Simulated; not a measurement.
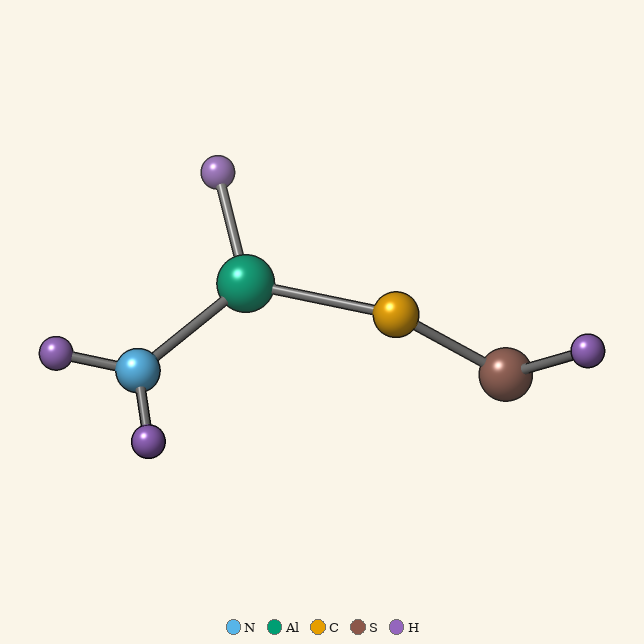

The geometry was computed by an optimisation with PBE0-D4/def2-TZVP. No frequency run is at hand to confirm it as a minimum. Level of theory: RKS PBE-D4/def2-TZVPP.

What does the calculation give?

The species is CH₄AlNS.
- dispersion correction: −14.9 kJ/mol

Time and hardware: the PBE-D4/def2-TZVPP run behind this (8 atoms in its input) needed 2.3 s of wall time on 2 threads of Arm Neoverse V2. The host was shared, and the program was a development build.
